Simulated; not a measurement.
## CH$_{5}$O$_{2}$Si: geometry relaxation (part 2 of 2)

Continued. System: CH$_{5}$O$_{2}$Si, multiplicity 2, SMILES C[SiH]([O])O. Method: UKS PBE-D4/def2-SVP. The geometry: force-field start.

Geometry of the input (Å):
```
C  0.2558  1.0747  -0.1254
Si -0.2913  -0.5914  0.4306
O  0.0969  -0.7817  2.0704
O  0.6077  -1.7566  -0.5113
H  -0.3204  1.8728  0.4549
H  -0.0651  1.2626  -1.2064
H  1.3296  1.2486  -0.0132
H  -1.7013  -0.7384  0.2641
H  0.1767  -1.6369  -1.3807
```

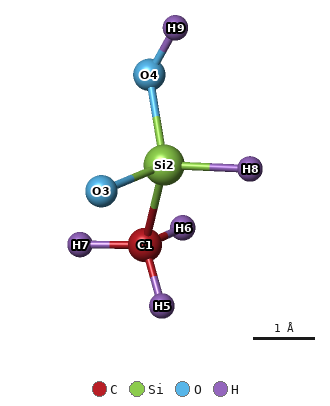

*The geometry at step 14 of the log (ball-and-stick view, seen at an oblique angle; atoms are numbered from 1 in the order of the input).*

### Trajectory as extended XYZ, continued
```
9
Properties=species:S:1:pos:R:3:forces:R:3 step=6 energy=-13073.91259
C     0.2336    1.1758   -0.0807   -0.0389   0.1621  -0.0149
Si   -0.2636   -0.6004    0.3735   -0.0837  -0.1044  -0.0908
O     0.1603   -0.6718    1.9679    0.0593  -0.0252   0.1148
O     0.5497   -1.7143   -0.5722    0.1341   0.0598   0.1541
H    -0.3222    1.9098    0.5360    0.0252  -0.0512  -0.0260
H    -0.0086    1.3317   -1.1532    0.0158  -0.0135   0.0106
H     1.3209    1.3130    0.0719    0.0124  -0.0146  -0.0057
H    -1.7646   -0.7709    0.2541    0.0330  -0.0120  -0.0722
H     0.1830   -2.0193   -1.4144   -0.1572  -0.0010  -0.0699
9
Properties=species:S:1:pos:R:3:forces:R:3 step=7 energy=-13073.91777
C     0.2341    1.1721   -0.0802    0.0371   0.0630  -0.0550
Si   -0.2540   -0.6078    0.3788   -0.0994   0.0338   0.2035
O     0.1670   -0.6670    1.9808   -0.0018  -0.0102  -0.0721
O     0.5615   -1.7220   -0.5604    0.0662  -0.0354  -0.0846
H    -0.3279    1.9064    0.5256   -0.0054   0.0091   0.0153
H     0.0001    1.3146   -1.1563   -0.0081  -0.0065   0.0111
H     1.3216    1.3118    0.0721   -0.0088  -0.0016   0.0176
H    -1.7498   -0.7941    0.2235    0.0269   0.0115  -0.0270
H     0.1360   -1.9602   -1.4010   -0.0068  -0.0637  -0.0089
9
Properties=species:S:1:pos:R:3:forces:R:3 step=8 energy=-13073.92095
C     0.2335    1.1812   -0.0787    0.0223   0.0645   0.0387
Si   -0.2516   -0.6025    0.3748   -0.0311  -0.0084   0.0107
O     0.1728   -0.6822    1.9734   -0.0142   0.0230  -0.0238
O     0.5733   -1.6954   -0.5836    0.2861   0.1538   0.3550
H    -0.3287    1.9076    0.5370    0.0042   0.0179   0.0079
H    -0.0042    1.3338   -1.1521   -0.0052  -0.0336   0.0082
H     1.3206    1.3195    0.0767   -0.0039   0.0058   0.0035
H    -1.7438   -0.7882    0.2004    0.0035  -0.0035   0.0019
H     0.1165   -2.0201   -1.3650   -0.2617  -0.2195  -0.4021
9
Properties=species:S:1:pos:R:3:forces:R:3 step=9 energy=-13073.92720
C     0.2436    1.2076   -0.0559    0.0466  -0.0680  -0.0403
Si   -0.2290   -0.6018    0.3487   -0.0250  -0.0447   0.0273
O     0.2052   -0.6722    1.9454    0.0059  -0.0004  -0.0349
O     0.5672   -1.7114   -0.6227    0.1190   0.1815   0.0562
H    -0.3652    1.9085    0.5466   -0.0034  -0.0283  -0.0244
H     0.0226    1.3386   -1.1372    0.0177   0.0455   0.0327
H     1.3204    1.3993    0.1266   -0.0772  -0.0747  -0.0095
H    -1.7177   -0.7890    0.1564   -0.0115   0.0419   0.0100
H     0.0414   -2.1260   -1.3248   -0.0720  -0.0530  -0.0171
9
Properties=species:S:1:pos:R:3:forces:R:3 step=10 energy=-13073.93433
C     0.2448    1.2076   -0.0622   -0.0646  -0.0054   0.0439
Si   -0.2271   -0.5962    0.3470    0.0528   0.0271  -0.1459
O     0.2412   -0.7273    1.9275    0.0199   0.0328   0.1129
O     0.5582   -1.6442   -0.6950    0.3001   0.3368   0.2482
H    -0.4265    1.8961    0.4846    0.0174   0.0212   0.0198
H     0.1063    1.3369   -1.1548   -0.0108  -0.0273  -0.0320
H     1.2964    1.4305    0.1971    0.0174  -0.0606   0.0309
H    -1.7234   -0.7726    0.2244   -0.0189  -0.0176  -0.0243
H     0.0186   -2.1771   -1.2856   -0.3133  -0.3070  -0.2535
9
Properties=species:S:1:pos:R:3:forces:R:3 step=11 energy=-13073.86125 accepted=F
C     0.2369    1.2320   -0.0515   -0.0285  -0.0024   0.1226
Si   -0.2370   -0.5784    0.3190    0.0173  -0.1195  -0.3740
O     0.2577   -0.7256    1.8856    0.0253  -0.0004   0.2951
O     0.5555   -1.5814   -0.7705   -1.2176  -1.7241  -1.1672
H    -0.4207    1.9169    0.5223    0.0604  -0.0687  -0.0568
H     0.0964    1.3829   -1.1410    0.0203   0.0047  -0.0143
H     1.2928    1.4189    0.2245   -0.0232  -0.0091  -0.0498
H    -1.7347   -0.7520    0.2138   -0.0127  -0.0458  -0.0143
H     0.0417   -2.3595   -1.2192    1.1586   1.9653   1.2587
9
Properties=species:S:1:pos:R:3:forces:R:3 step=12 energy=-13073.94830
C     0.2404    1.2178   -0.0550   -0.0346   0.0480  -0.0388
Si   -0.2384   -0.5807    0.3107   -0.0321  -0.1022   0.0727
O     0.2177   -0.6729    1.9023    0.0081  -0.0458   0.0802
O     0.5758   -1.6064   -0.7337   -0.1819  -0.1144  -0.2256
H    -0.3797    1.9134    0.5413    0.0220  -0.0005  -0.0127
H     0.0764    1.3861   -1.1393    0.0058   0.0136  -0.0079
H     1.3095    1.3728    0.1836    0.0069   0.0135  -0.0095
H    -1.7263   -0.8316    0.1882    0.0227   0.0508  -0.0429
H     0.0132   -2.2447   -1.2152    0.1831   0.1370   0.1845
9
Properties=species:S:1:pos:R:3:forces:R:3 step=13 energy=-13073.96680
C     0.2392    1.2213   -0.0532   -0.0019   0.0399  -0.0935
Si   -0.2427   -0.5748    0.3131    0.0979  -0.0292  -0.0483
O     0.1984   -0.7483    1.9054   -0.0446  -0.0087   0.0201
O     0.5722   -1.5404   -0.7933   -0.2733  -0.1172  -0.0979
H    -0.3629    1.9295    0.5438   -0.0132   0.0098   0.0351
H     0.0566    1.3821   -1.1375    0.0070  -0.0040   0.0532
H     1.3140    1.3764    0.1579    0.0141  -0.0062   0.0114
H    -1.7342   -0.8011    0.1813    0.0241  -0.0020   0.0055
H     0.0480   -2.2911   -1.1346    0.1899   0.1176   0.1142
9
Properties=species:S:1:pos:R:3:forces:R:3 step=14 energy=-13073.98953
C     0.2447    1.2369   -0.0582   -0.0526  -0.1499   0.0880
Si   -0.2541   -0.5635    0.2925    0.0487   0.0867   0.0310
O     0.1730   -0.7885    1.8841   -0.0547  -0.0278  -0.0311
O     0.5198   -1.5002   -0.8582   -0.0578  -0.1351  -0.1359
H    -0.3397    1.9299    0.5758    0.0088  -0.0045  -0.0235
H     0.0366    1.4162   -1.1301   -0.0036   0.0621  -0.0729
H     1.3246    1.3749    0.1372    0.0166  -0.0036  -0.0063
H    -1.7508   -0.7753    0.1874    0.0061   0.0166   0.0377
H     0.1346   -2.3766   -1.0475    0.0885   0.1553   0.1129
9
Properties=species:S:1:pos:R:3:forces:R:3 step=15 energy=-13073.98653 accepted=F
C     0.2208    1.2286   -0.0654    0.4311   0.3095  -0.1130
Si   -0.2252   -0.5537    0.2496   -0.4504   0.1985   0.1172
O     0.1505   -0.8885    1.8165    0.0165  -0.1668   0.4033
O     0.4792   -1.4862   -0.9314    0.1190   0.0487  -0.2886
H    -0.3401    1.9094    0.6017   -0.0409  -0.0658  -0.0093
H     0.0081    1.4602   -1.1264   -0.0183   0.0590  -0.0505
H     1.3072    1.3564    0.1207   -0.0415   0.0758  -0.0489
H    -1.7415   -0.6519    0.2023   -0.0468  -0.1738   0.0382
H     0.2294   -2.4206   -0.8846    0.0313  -0.2851  -0.0484
9
Properties=species:S:1:pos:R:3:forces:R:3 step=16 energy=-13074.00833
C     0.2450    1.2396   -0.0689   -0.0023  -0.0534   0.0139
Si   -0.2474   -0.5510    0.2761    0.0407   0.1054   0.0638
O     0.1318   -0.8580    1.8643   -0.0439  -0.0524   0.0412
O     0.4952   -1.4774   -0.9007   -0.0508  -0.1815  -0.1323
H    -0.3298    1.9248    0.5827    0.0106  -0.0077  -0.0167
H     0.0271    1.4475   -1.1342    0.0050   0.0537  -0.0432
H     1.3281    1.3783    0.1160   -0.0133  -0.0078  -0.0104
H    -1.7498   -0.7487    0.2187   -0.0439  -0.0049   0.0331
H     0.1883   -2.4014   -0.9711    0.0979   0.1486   0.0506
9
Properties=species:S:1:pos:R:3:forces:R:3 step=17 energy=-13074.02436
C     0.2503    1.2451   -0.0871   -0.0318  -0.0027  -0.0758
Si   -0.2285   -0.5381    0.2582    0.0550   0.0654   0.2047
O     0.0552   -0.9200    1.8529   -0.0315  -0.0728  -0.0765
O     0.4892   -1.4735   -0.9299   -0.1009  -0.1576  -0.0283
H    -0.3167    1.9138    0.5890    0.0225  -0.0002  -0.0110
H     0.0187    1.4946   -1.1417    0.0191   0.0257   0.0007
H     1.3352    1.3910    0.0862   -0.0160  -0.0139  -0.0099
H    -1.7393   -0.7453    0.2780   -0.0272   0.0050  -0.0139
H     0.2245   -2.4140   -0.9226    0.1108   0.1512   0.0101
9
Properties=species:S:1:pos:R:3:forces:R:3 step=18 energy=-13074.02653
C     0.2481    1.2511   -0.1125    0.0516   0.1474   0.1142
Si   -0.2127   -0.5209    0.2611   -0.0924  -0.2399   0.3320
O    -0.0218   -1.0439    1.8384   -0.0084   0.1813  -0.4923
O     0.4548   -1.4459   -0.9670   -0.0966  -0.5690   0.1642
H    -0.2918    1.9187    0.5890    0.0344   0.0101  -0.0489
H     0.0060    1.5370   -1.1566   -0.0279  -0.0951   0.0496
H     1.3377    1.3898    0.0412   -0.0074   0.0094  -0.0108
H    -1.7356   -0.7199    0.3279    0.0050   0.0364   0.0134
H     0.3039   -2.4123   -0.8384    0.1417   0.5193  -0.1214
9
Properties=species:S:1:pos:R:3:forces:R:3 step=19 energy=-13074.02403 accepted=F
C     0.2465    1.2453   -0.0987   -0.0282   0.0458   0.0500
Si   -0.2506   -0.5294    0.2610    0.1186  -0.0494   0.1090
O     0.0175   -1.0152    1.8331   -0.0750   0.0592  -0.2276
O     0.4450   -1.4462   -0.9612    0.0395   1.1886  -0.0080
H    -0.2750    1.9360    0.5941    0.0134  -0.0285  -0.0528
H     0.0004    1.5070   -1.1478   -0.0123  -0.0124   0.0342
H     1.3403    1.3611    0.0430   -0.0190  -0.0235  -0.0095
H    -1.7713   -0.7211    0.3014    0.0499   0.0286   0.0222
H     0.3356   -2.3838   -0.8419   -0.0868  -1.2083   0.0825
9
Properties=species:S:1:pos:R:3:forces:R:3 step=20 energy=-13074.04044
C     0.2496    1.2516   -0.1006   -0.0052   0.0246  -0.0088
Si   -0.2289   -0.5255    0.2583    0.0492  -0.0426   0.0642
O    -0.0129   -1.0335    1.8217   -0.0029   0.0214  -0.0613
O     0.4489   -1.4512   -0.9635   -0.0484  -0.0575   0.0499
H    -0.2858    1.9319    0.5903    0.0140  -0.0115  -0.0126
H    -0.0012    1.5161   -1.1476   -0.0030  -0.0189   0.0184
H     1.3411    1.3853    0.0412   -0.0126  -0.0137  -0.0030
H    -1.7491   -0.7091    0.3259   -0.0366   0.0216  -0.0120
H     0.3267   -2.4119   -0.8426    0.0455   0.0766  -0.0347
9
Properties=species:S:1:pos:R:3:forces:R:3 step=21 energy=-13074.04195
C     0.2464    1.2460   -0.0985    0.0144   0.0277   0.0049
Si   -0.2370   -0.5286    0.2650    0.0077   0.0143  -0.0110
O    -0.0110   -1.0376    1.8237   -0.0161  -0.0049  -0.0101
O     0.4454   -1.4413   -0.9631   -0.0411  -0.0267   0.0391
H    -0.2761    1.9333    0.5946    0.0084  -0.0037  -0.0079
H    -0.0148    1.5024   -1.1446   -0.0008  -0.0037   0.0111
H     1.3408    1.3669    0.0301   -0.0085   0.0059  -0.0067
H    -1.7634   -0.6833    0.3187    0.0138  -0.0155   0.0026
H     0.3583   -2.4042   -0.8430    0.0223   0.0066  -0.0220
9
Properties=species:S:1:pos:R:3:forces:R:3 step=22 energy=-13074.04244
C     0.2482    1.2478   -0.0976   -0.0020  -0.0038  -0.0057
Si   -0.2390   -0.5271    0.2651    0.0143   0.0032  -0.0119
O    -0.0212   -1.0413    1.8224   -0.0085  -0.0036   0.0063
O     0.4410   -1.4415   -0.9626   -0.0152   0.0178   0.0181
H    -0.2667    1.9371    0.5987    0.0007  -0.0030  -0.0003
H    -0.0220    1.5032   -1.1414    0.0013   0.0072   0.0027
H     1.3438    1.3671    0.0204   -0.0056  -0.0030  -0.0036
H    -1.7651   -0.6868    0.3179    0.0085   0.0011   0.0015
H     0.3697   -2.4047   -0.8400    0.0065  -0.0160  -0.0071
```

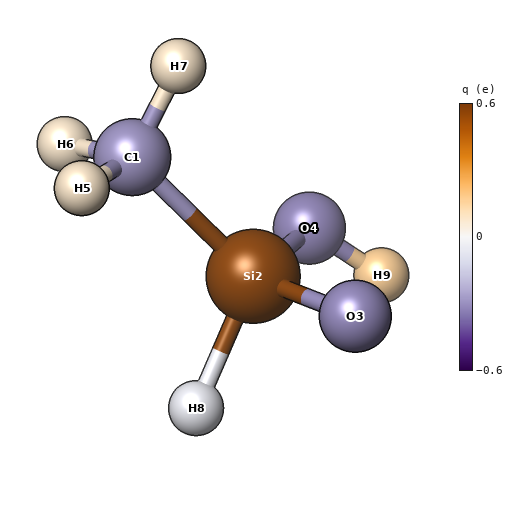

*Mulliken charges, as the colour of each atom (ball-and-stick view, seen at a tilt; atoms are numbered from 1 in the order of the input).*

By element: C −0.29, Si +0.58, O −0.35 to −0.31 and H −0.06 to +0.19 e.

### Results in brief

- outcome: converged
- total energy: −13074.0425 eV
- mean-field energy: −13073.8913 eV
- dispersion energy: −0.1512 eV
- ⟨S²⟩: 0.753
- SCF solution under orbital rotations: stable
- largest force (length of the vector) at the end: 0.030 eV/Å
- dipole moment: 1.47 D
- hardware: 4 threads of AMD EPYC, 23 GiB of memory available, shared host
- wall time: 25 s (CPU time 87 s)
- peak memory: 0.2 GiB
